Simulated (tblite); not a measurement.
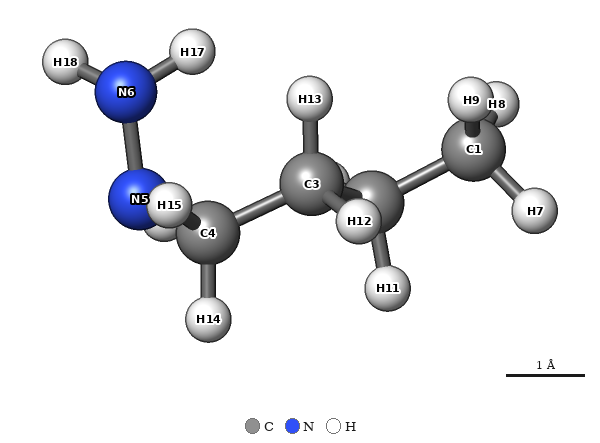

Figure 1. The input geometry (ball-and-stick view, seen at a tilt; atoms are numbered from 1 in the order of the input). Bond lengths as drawn: C–C 1.48 to 1.52 Å, C–H 1.10 to 1.13 Å, C–N 1.45 Å, H–N 1.02 to 1.05 Å and N–N 1.40 Å.

Geometry relaxation of C4H12N2 (part 1 of 2)

C4H12N2 (butylhydrazine), computed with GFN2-xTB geometry optimisation, gas phase (tblite 0.8.0).

## Input file
```
{"job": {"kind": "relax", "xc": "GFN2-xTB", "basis": "xTB"}, "charge": 0, "multiplicity": 1}
C     -2.219100     0.785200    -0.430600
C     -1.095500    -0.043600     0.071400
C     -0.150300    -0.309900    -1.093500
C      1.025100    -1.130400    -0.722500
N      1.858900    -0.554500     0.318100
N      2.324200     0.669600    -0.177300
H     -3.126800     0.115800    -0.513200
H     -2.481800     1.635800     0.211700
H     -1.958300     1.119500    -1.460600
H     -0.578000     0.358900     0.965400
H     -1.515900    -1.047500     0.351800
H     -0.753000    -0.901100    -1.839100
H      0.113800     0.668900    -1.538000
H      0.791100    -2.171600    -0.395600
H      1.682200    -1.145300    -1.629100
H      1.393900    -0.464600     1.252700
H      1.575000     1.355200    -0.273800
H      3.105600     1.065900     0.361000
```

The first line tells a small driver script what to run in tblite; the rest is the geometry in Å.

Machine: 1 CPU thread, shared host.

Run as:
```bash
OMP_NUM_THREADS=1 python <driver script> task.json out
```

## Log
```
step      E/eV     max force
  0    -556.70875    2.046
  1    -556.90861    0.661
  2    -556.95687    0.521
  3    -557.03324    0.739
  4    -557.06606    0.566
  5    -557.09480    0.349
  6    -557.11781    0.363
  7    -557.13639    0.291
  8    -557.14733    0.283
  9    -557.15587    0.202
 10    -557.16320    0.212
 11    -557.16947    0.172
 12    -557.17439    0.165
 13    -557.17814    0.142
 14    -557.18129    0.139
 15    -557.18433    0.119
 16    -557.18732    0.130
 17    -557.19019    0.142
 18    -557.19302    0.145
 19    -557.19610    0.149
 20    -557.19953    0.149
 21    -557.20277    0.147
 22    -557.20527    0.124
 23    -557.20733    0.121
 24    -557.20951    0.126
 25    -557.21190    0.121
 26    -557.21428    0.116
 27    -557.21645    0.111
 28    -557.21856    0.113
 29    -557.22110    0.135
 30    -557.22467    0.137
 31    -557.22967    0.184
 32    -557.23559    0.186
 33    -557.24184    0.210
 34    -557.24906    0.217
 35    -557.25278    0.294
 36    -557.25371    0.332
 37    -557.26200    0.179
 38    -557.26586    0.145
 39    -557.27164    0.158
 40    -557.27520    0.166
 41    -557.27899    0.121
 42    -557.28144    0.095
 43    -557.28331    0.089
 44    -557.28506    0.096
 45    -557.28667    0.090
 46    -557.28845    0.089
 47    -557.29019    0.085
 48    -557.29232    0.108
 49    -557.29416    0.098
 50    -557.29602    0.112
 51    -557.29791    0.111
 52    -557.29965    0.118
 53    -557.30072    0.070
 54    -557.30143    0.105
 55    -557.30209    0.067
 56    -557.30304    0.067
 57    -557.30367    0.072
 58    -557.30422    0.062
 59    -557.30449    0.037
 60    -557.30473    0.036
 61    -557.30498    0.047
 62    -557.30524    0.038
 63    -557.30543    0.031
 64    -557.30559    0.031
 65    -557.30575    0.039
 66    -557.30596    0.038
 67    -557.30621    0.037
 68    -557.30649    0.044
 69    -557.30680    0.044
 70    -557.30717    0.047
 71    -557.30756    0.043
 72    -557.30788    0.045
 73    -557.30813    0.045
 74    -557.30835    0.049
 75    -557.30856    0.038
 76    -557.30873    0.023
 77    -557.30886    0.019
 78    -557.30894    0.017
 79    -557.30900    0.018
 80    -557.30906    0.020
 81    -557.30911    0.020
 82    -557.30918    0.018
 83    -557.30926    0.018
 84    -557.30936    0.019
 85    -557.30945    0.020
 86    -557.30953    0.023
 87    -557.30962    0.024
 88    -557.30974    0.034
 89    -557.30990    0.041
 90    -557.31010    0.053
 91    -557.31030    0.045
 92    -557.31050    0.046
 93    -557.31073    0.033
 94    -557.31102    0.029
 95    -557.31129    0.038
 96    -557.31150    0.034
 97    -557.31165    0.025
 98    -557.31175    0.021
 99    -557.31183    0.018
100    -557.31188    0.015
101    -557.31191    0.010
102    -557.31193    0.008
```

## Trajectory as extended XYZ (Å, eV, eV/Å), 27 of the 103 frames kept, from step=0 to step=102
```
18
Properties=species:S:1:pos:R:3:forces:R:3 step=0 energy=-556.70875
C    -2.2191    0.7852   -0.4306   -1.8720   0.2440  -0.7900
C    -1.0955   -0.0436    0.0714    0.3860  -1.7040   0.8200
C    -0.1503   -0.3099   -1.0935   -1.7330   0.0390  -0.6550
C     1.0251   -1.1304   -0.7225    1.6800  -0.9330  -0.0140
N     1.8589   -0.5545    0.3181    0.2240  -0.1980   0.6680
N     2.3242    0.6696   -0.1773    0.7300   0.8520  -0.1010
H    -3.1268    0.1158   -0.5132    0.7150   1.0180  -0.0450
H    -2.4818    1.6358    0.2117    0.1150  -0.2410  -0.3340
H    -1.9583    1.1195   -1.4606   -0.5510   0.1750   0.8050
H    -0.5780    0.3589    0.9654   -0.2730   0.0020  -0.5420
H    -1.5159   -1.0475    0.3518    0.5260   0.7130   0.2410
H    -0.7530   -0.9011   -1.8391    0.5730   0.6770   0.3340
H     0.1138    0.6689   -1.5380    0.1620  -0.6250   0.0080
H     0.7911   -2.1716   -0.3956   -0.0840   0.7070  -0.3380
H     1.6822   -1.1453   -1.6291   -0.2270  -0.3920   0.6660
H     1.3939   -0.4646    1.2527    0.0230  -0.1700  -0.8290
H     1.5750    1.3552   -0.2738    0.1650   0.2440   0.2170
H     3.1056    1.0659    0.3610   -0.5600  -0.4070  -0.1130
18
Properties=species:S:1:pos:R:3:forces:R:3 step=4 energy=-557.06606
C    -2.2643    0.7799   -0.4340    0.0200   0.0050   0.0500
C    -1.1204   -0.0861    0.0732    0.1600  -0.0320  -0.0130
C    -0.1742   -0.3373   -1.0871    0.1610  -0.0070  -0.0920
C     1.0780   -1.1390   -0.7130   -0.1940  -0.0890  -0.1690
N     1.9097   -0.5511    0.3144   -0.1670   0.0110  -0.1860
N     2.3468    0.6987   -0.1968    0.2160   0.1070   0.1340
H    -3.1423    0.1721   -0.5285   -0.5540  -0.1040  -0.0490
H    -2.4819    1.6285    0.1937   -0.0650   0.1420   0.3040
H    -2.0150    1.1540   -1.4154   -0.0440   0.2170  -0.2490
H    -0.5996    0.3661    0.9183   -0.0250   0.1800  -0.0270
H    -1.4929   -1.0488    0.4071   -0.1150  -0.1630   0.2220
H    -0.7314   -0.8708   -1.8525    0.0450  -0.2210  -0.1490
H     0.1247    0.6100   -1.5362    0.0900   0.0880   0.0340
H     0.7838   -2.1395   -0.4159    0.0450  -0.2360   0.2110
H     1.7007   -1.1942   -1.5998    0.2060  -0.1660  -0.1690
H     1.3801   -0.4743    1.1927    0.0670   0.0850  -0.0940
H     1.5950    1.3867   -0.2458    0.0630   0.1110   0.1450
H     3.0945    1.0514    0.3846    0.0910   0.0710   0.0970
18
Properties=species:S:1:pos:R:3:forces:R:3 step=8 energy=-557.14733
C    -2.2965    0.7775   -0.4325   -0.0440  -0.0140  -0.0060
C    -1.1309   -0.1048    0.0629   -0.1100   0.1170  -0.1110
C    -0.1689   -0.3599   -1.1033   -0.0950  -0.0230  -0.0500
C     1.0856   -1.1611   -0.7371    0.0440   0.0100   0.0340
N     1.9155   -0.5416    0.2784    0.0240   0.0260   0.0350
N     2.3743    0.7244   -0.1893   -0.0240  -0.0200   0.0210
H    -3.2180    0.2011   -0.5399    0.1670   0.0990   0.0630
H    -2.4895    1.6254    0.2283   -0.0060  -0.2480   0.0450
H    -2.0577    1.1987   -1.4125   -0.0380  -0.0850   0.1330
H    -0.6136    0.4006    0.8860   -0.0180   0.0170  -0.1250
H    -1.4943   -1.0615    0.4652    0.0210   0.2320  -0.1600
H    -0.7110   -0.8929   -1.8843    0.0040  -0.0810  -0.0470
H     0.1456    0.5961   -1.5290   -0.0270   0.0010   0.0200
H     0.7937   -2.1565   -0.3901    0.1390   0.0470   0.0680
H     1.7358   -1.2524   -1.6112   -0.1460  -0.0890  -0.0620
H     1.3829   -0.4633    1.1493    0.0110   0.0280   0.0460
H     1.6258    1.4207   -0.2038    0.0750   0.0610   0.0680
H     3.1125    1.0561    0.4216    0.0220  -0.0780   0.0280
18
Properties=species:S:1:pos:R:3:forces:R:3 step=12 energy=-557.17439
C    -2.3097    0.7762   -0.4314    0.0040   0.0270   0.0030
C    -1.1400   -0.0932    0.0378    0.0950  -0.0640   0.0050
C    -0.1762   -0.3716   -1.1197    0.0670  -0.0130   0.0060
C     1.0882   -1.1649   -0.7398   -0.0380   0.0360   0.0470
N     1.9172   -0.5332    0.2700   -0.0050   0.0230   0.0050
N     2.3848    0.7335   -0.1805    0.0320   0.0310   0.0010
H    -3.2308    0.2151   -0.5336   -0.0370  -0.1600  -0.0160
H    -2.4971    1.5880    0.2622   -0.0400   0.0780   0.0860
H    -2.0786    1.2074   -1.3995   -0.0250   0.1160  -0.0720
H    -0.6190    0.4218    0.8487    0.0850   0.0520  -0.0570
H    -1.4986   -1.0321    0.4569   -0.0640  -0.1130  -0.0240
H    -0.7025   -0.9180   -1.9051    0.0080   0.0370   0.0200
H     0.1466    0.5900   -1.5271   -0.0290  -0.0640  -0.1270
H     0.8241   -2.1565   -0.3630   -0.0260   0.0380   0.0370
H     1.7181   -1.2890   -1.6270   -0.0860   0.0460   0.0570
H     1.3871   -0.4542    1.1430   -0.0030  -0.0290   0.0060
H     1.6515    1.4462   -0.1731    0.0140   0.0260   0.0370
H     3.1262    1.0409    0.4401    0.0480  -0.0680  -0.0130
18
Properties=species:S:1:pos:R:3:forces:R:3 step=16 energy=-557.18732
C    -2.3177    0.7789   -0.4302   -0.0130  -0.0250   0.0140
C    -1.1372   -0.0935    0.0252   -0.0750   0.0660  -0.0040
C    -0.1754   -0.3778   -1.1280   -0.0800   0.0350  -0.0280
C     1.0843   -1.1609   -0.7308   -0.0170  -0.0150  -0.0290
N     1.9175   -0.5237    0.2688   -0.0180  -0.0130   0.0060
N     2.3934    0.7417   -0.1749   -0.0090  -0.0240   0.0290
H    -3.2306    0.1941   -0.5333    0.0900   0.0210  -0.0340
H    -2.5095    1.5749    0.2895   -0.0350  -0.0670  -0.0830
H    -2.0980    1.2336   -1.3964   -0.0540   0.0270   0.1150
H    -0.6027    0.4388    0.8169    0.0080  -0.0730   0.0160
H    -1.5084   -1.0331    0.4435    0.0860   0.0540   0.0080
H    -0.6975   -0.9264   -1.9118   -0.0260  -0.0700  -0.0070
H     0.1421    0.5752   -1.5558    0.0220   0.0140  -0.0570
H     0.8312   -2.1480   -0.3391   -0.0960  -0.0010   0.0370
H     1.6937   -1.2969   -1.6254    0.1050   0.0210  -0.0100
H     1.3896   -0.4544    1.1434    0.0180   0.0220   0.0260
H     1.6701    1.4650   -0.1484    0.0390   0.0100   0.0370
H     3.1463    1.0189    0.4456    0.0540   0.0170  -0.0360
18
Properties=species:S:1:pos:R:3:forces:R:3 step=20 energy=-557.19953
C    -2.3286    0.7773   -0.4253    0.0110   0.0100  -0.0020
C    -1.1399   -0.0825    0.0093    0.1390  -0.0220  -0.0420
C    -0.1866   -0.3783   -1.1479    0.0950  -0.0440  -0.0480
C     1.0744   -1.1579   -0.7287    0.0150   0.0520   0.0130
N     1.9106   -0.5170    0.2691   -0.0130   0.0100   0.0270
N     2.4033    0.7452   -0.1621    0.0090  -0.0100  -0.0370
H    -3.2175    0.1693   -0.5459   -0.0990  -0.0220  -0.0530
H    -2.5379    1.5510    0.3055   -0.0920   0.0060   0.1170
H    -2.1306    1.2741   -1.3704    0.0620   0.0020  -0.0630
H    -0.5829    0.4400    0.7901   -0.0330   0.0290   0.0500
H    -1.4964   -1.0237    0.4347    0.0400   0.0320   0.0230
H    -0.7011   -0.9536   -1.9190   -0.0420  -0.0150   0.0170
H     0.1403    0.5608   -1.6032   -0.0540  -0.0090   0.0220
H     0.8100   -2.1345   -0.3083   -0.0280   0.0750  -0.1120
H     1.6946   -1.2999   -1.6189    0.0030  -0.0520   0.0890
H     1.3964   -0.4495    1.1509   -0.0220   0.0050   0.0200
H     1.7009    1.4873   -0.1097    0.0190  -0.0180   0.0340
H     3.1823    0.9981    0.4387   -0.0110  -0.0290  -0.0560
18
Properties=species:S:1:pos:R:3:forces:R:3 step=24 energy=-557.20951
C    -2.3383    0.7764   -0.4221   -0.0040  -0.0190  -0.0050
C    -1.1273   -0.0724   -0.0079   -0.0990   0.0330   0.0700
C    -0.1853   -0.3827   -1.1708   -0.0600   0.0720   0.0700
C     1.0715   -1.1474   -0.7253   -0.0050  -0.0260  -0.0060
N     1.9031   -0.5090    0.2755   -0.0010  -0.0090   0.0080
N     2.4113    0.7452   -0.1589   -0.0200  -0.0030   0.0010
H    -3.2175    0.1512   -0.5692    0.0600   0.0360  -0.0440
H    -2.5795    1.5212    0.3365    0.0070  -0.1120  -0.0160
H    -2.1454    1.3063   -1.3535    0.0470  -0.0150   0.0440
H    -0.5723    0.4492    0.7761    0.0050   0.0950  -0.0490
H    -1.4745   -1.0092    0.4327    0.0020  -0.0350   0.0060
H    -0.7107   -0.9797   -1.9205    0.0450   0.0350   0.0400
H     0.1290    0.5500   -1.6416   -0.0130   0.0360  -0.0400
H     0.7838   -2.1126   -0.3051    0.0010  -0.0760  -0.0020
H     1.7035   -1.3149   -1.5983    0.0530  -0.0180  -0.0290
H     1.3963   -0.4422    1.1613   -0.0330   0.0300  -0.0080
H     1.7305    1.5025   -0.0699   -0.0230   0.0050  -0.0050
H     3.2131    0.9745    0.4200    0.0370  -0.0290  -0.0350
18
Properties=species:S:1:pos:R:3:forces:R:3 step=27 energy=-557.21645
C    -2.3444    0.7739   -0.4220    0.0530  -0.0610   0.0260
C    -1.1271   -0.0624   -0.0071    0.0390  -0.0020  -0.0310
C    -0.1879   -0.3748   -1.1751    0.0230  -0.0110   0.0250
C     1.0697   -1.1435   -0.7232   -0.0550  -0.0100  -0.0110
N     1.8959   -0.5051    0.2828    0.0030  -0.0520  -0.0150
N     2.4125    0.7436   -0.1584   -0.0220  -0.0200   0.0320
H    -3.2114    0.1425   -0.5954    0.0140  -0.0400  -0.0820
H    -2.6089    1.4841    0.3598    0.0070  -0.0100  -0.0560
H    -2.1395    1.3228   -1.3401    0.0060   0.0370   0.1040
H    -0.5657    0.4754    0.7635   -0.0600   0.0260  -0.0510
H    -1.4594   -1.0064    0.4334    0.0110   0.0580   0.0490
H    -0.7114   -0.9887   -1.9115    0.0030   0.0340   0.0100
H     0.1159    0.5509   -1.6708    0.0020  -0.0170   0.0660
H     0.7665   -2.1088   -0.3108    0.0340  -0.0240   0.0480
H     1.7163   -1.3273   -1.5849   -0.0370   0.0660  -0.0190
H     1.3886   -0.4321    1.1681   -0.0310   0.0250  -0.0440
H     1.7446    1.5093   -0.0462    0.0150   0.0040  -0.0090
H     3.2371    0.9528    0.3967   -0.0040  -0.0040  -0.0420
18
Properties=species:S:1:pos:R:3:forces:R:3 step=31 energy=-557.22967
C    -2.3567    0.7507   -0.4174   -0.1200   0.0860  -0.1090
C    -1.1172   -0.0433   -0.0214   -0.0180  -0.0050   0.0740
C    -0.1899   -0.3725   -1.1872   -0.0350  -0.0780  -0.0440
C     1.0571   -1.1417   -0.7188    0.1080  -0.0130   0.0400
N     1.8817   -0.5046    0.2917   -0.0370   0.1010   0.0320
N     2.4156    0.7378   -0.1487    0.0540   0.0060  -0.1130
H    -3.1915    0.1062   -0.6853    0.0920  -0.0410  -0.0490
H    -2.6782    1.3898    0.4017   -0.0580  -0.0450   0.0360
H    -2.1392    1.3905   -1.2675    0.0110   0.0690  -0.0580
H    -0.5656    0.5483    0.7089    0.0820   0.0200   0.1020
H    -1.4203   -0.9754    0.4585    0.0240  -0.0060   0.1050
H    -0.7140   -1.0065   -1.9004   -0.0830  -0.0430  -0.0900
H     0.0948    0.5399   -1.7146    0.1060   0.0150   0.1070
H     0.7442   -2.1016   -0.2950    0.0420   0.0340  -0.0090
H     1.7212   -1.3375   -1.5645   -0.0910   0.0470  -0.0580
H     1.3603   -0.4034    1.1635   -0.0480  -0.0570   0.0330
H     1.7951    1.5327    0.0184    0.0300  -0.0890   0.0040
H     3.2937    0.8970    0.3369   -0.0580   0.0000  -0.0050
18
Properties=species:S:1:pos:R:3:forces:R:3 step=35 energy=-557.25278
C    -2.3743    0.7266   -0.4321    0.0720   0.1190   0.0950
C    -1.1057   -0.0144   -0.0142   -0.0430   0.0730   0.0500
C    -0.1990   -0.3817   -1.1888   -0.0540   0.0680   0.1070
C     1.0506   -1.1440   -0.7084   -0.1400   0.0120  -0.0750
N     1.8537   -0.4981    0.3107    0.0130  -0.0570  -0.0710
N     2.4176    0.7182   -0.1675    0.0560   0.1410   0.1170
H    -3.1284    0.0505   -0.8421    0.1870   0.1800   0.0240
H    -2.7846    1.2455    0.4399   -0.1180  -0.1820  -0.1990
H    -2.1150    1.4876   -1.1716   -0.1570  -0.1350   0.0120
H    -0.5647    0.6547    0.6653    0.0470  -0.1220  -0.0380
H    -1.3588   -0.9234    0.5392   -0.0460   0.0650   0.0170
H    -0.7389   -1.0187   -1.8969    0.0430   0.0960   0.0820
H     0.0976    0.5339   -1.7095    0.0490  -0.1130   0.0200
H     0.7383   -2.1012   -0.2841    0.0490  -0.0620  -0.0390
H     1.7060   -1.3188   -1.5622    0.0420  -0.0550  -0.0040
H     1.2973   -0.3722    1.1574    0.0750   0.0320  -0.0030
H     1.8547    1.5327    0.0828    0.0650  -0.0260  -0.0830
H     3.3450    0.8292    0.2408   -0.1400  -0.0320  -0.0140
18
Properties=species:S:1:pos:R:3:forces:R:3 step=39 energy=-557.27164
C    -2.3655    0.7289   -0.4315   -0.1410   0.0450  -0.0460
C    -1.1037   -0.0034    0.0003    0.0070   0.0060   0.0590
C    -0.2054   -0.3777   -1.1727    0.0320  -0.0270  -0.0190
C     1.0390   -1.1460   -0.7114    0.1080  -0.0610   0.0390
N     1.8475   -0.5027    0.3077    0.0310   0.0390  -0.0020
N     2.4144    0.7140   -0.1711    0.0160   0.0540   0.0150
H    -3.0887    0.0475   -0.8822    0.1110   0.0710   0.0140
H    -2.8318    1.2060    0.4329   -0.0240  -0.0600  -0.1430
H    -2.1153    1.5003   -1.1633   -0.0770  -0.0680   0.1200
H    -0.5527    0.6630    0.6675    0.0440   0.0060   0.0660
H    -1.3556   -0.9066    0.5652   -0.0590   0.0690  -0.0190
H    -0.7458   -1.0030   -1.8845   -0.0680   0.0020   0.0150
H     0.1096    0.5255   -1.6953    0.0200   0.0650  -0.0140
H     0.7454   -2.1119   -0.2932   -0.0080  -0.0380  -0.0300
H     1.7010   -1.3114   -1.5643   -0.0300  -0.0370  -0.0070
H     1.2932   -0.3655    1.1550    0.0770  -0.0200  -0.0290
H     1.8591    1.5333    0.0766    0.0560  -0.0330  -0.0470
H     3.3465    0.8160    0.2232   -0.0940  -0.0110   0.0290
18
Properties=species:S:1:pos:R:3:forces:R:3 step=43 energy=-557.28331
C    -2.3679    0.7232   -0.4374    0.0110  -0.0330  -0.0080
C    -1.0961    0.0195    0.0248   -0.0210   0.0400  -0.0160
C    -0.2067   -0.3779   -1.1531   -0.0130   0.0500   0.0280
C     1.0376   -1.1590   -0.7083   -0.0340   0.0370  -0.0260
N     1.8447   -0.5065    0.3052    0.0500  -0.0230  -0.0020
N     2.4113    0.7057   -0.1852    0.0580  -0.0050  -0.0480
H    -3.0184    0.0320   -0.9696    0.0200  -0.0120   0.0160
H    -2.9179    1.1299    0.4109    0.0350  -0.0290  -0.0580
H    -2.1177    1.5357   -1.1170   -0.0210   0.0410   0.0550
H    -0.5361    0.6962    0.6770   -0.0800   0.0390   0.0030
H    -1.3526   -0.8644    0.6153   -0.0240  -0.0130  -0.0470
H    -0.7725   -0.9825   -1.8651    0.0070  -0.0020   0.0480
H     0.1284    0.5246   -1.6696   -0.0500   0.0020  -0.0130
H     0.7541   -2.1348   -0.3063   -0.0070   0.0120   0.0210
H     1.6879   -1.3035   -1.5718    0.0330  -0.0750  -0.0230
H     1.2879   -0.3563    1.1460    0.0410  -0.0420   0.0430
H     1.8762    1.5343    0.0694   -0.0060  -0.0250  -0.0160
H     3.3493    0.7902    0.1935    0.0010   0.0390   0.0420
18
Properties=species:S:1:pos:R:3:forces:R:3 step=47 energy=-557.29019
C    -2.3732    0.7197   -0.4405   -0.0580   0.0470  -0.0220
C    -1.0969    0.0316    0.0211   -0.0020  -0.0400   0.0170
C    -0.2061   -0.3706   -1.1536    0.0130  -0.0260  -0.0080
C     1.0387   -1.1564   -0.7097    0.0200  -0.0030   0.0090
N     1.8574   -0.5077    0.3000   -0.0130  -0.0090  -0.0390
N     2.4256    0.7072   -0.1890   -0.0040  -0.0440   0.0500
H    -3.0089    0.0217   -0.9828    0.0400   0.0540  -0.0260
H    -2.9360    1.1062    0.4069   -0.0010  -0.0510   0.0300
H    -2.1351    1.5578   -1.0915   -0.0170  -0.0060  -0.0540
H    -0.5471    0.7139    0.6750   -0.0400   0.0070   0.0200
H    -1.3603   -0.8556    0.6031    0.0440  -0.0090   0.0200
H    -0.7773   -0.9876   -1.8501    0.0090  -0.0020   0.0060
H     0.1152    0.5260   -1.6875    0.0070   0.0040   0.0110
H     0.7469   -2.1289   -0.2999   -0.0150   0.0760   0.0320
H     1.6911   -1.3315   -1.5706   -0.0670   0.0450   0.0270
H     1.3104   -0.3647    1.1510    0.0660  -0.0240  -0.0430
H     1.8894    1.5349    0.0720   -0.0060  -0.0580  -0.0460
H     3.3575    0.7902    0.2050    0.0250   0.0400   0.0150
```

Run time: the GFN2-xTB geometry optimisation behind this (18 atoms in its input) took 0.51 s of wall time on one thread of Intel Xeon Platinum 8488C, with a peak memory of 0.18 GiB. The machine was shared with other jobs.
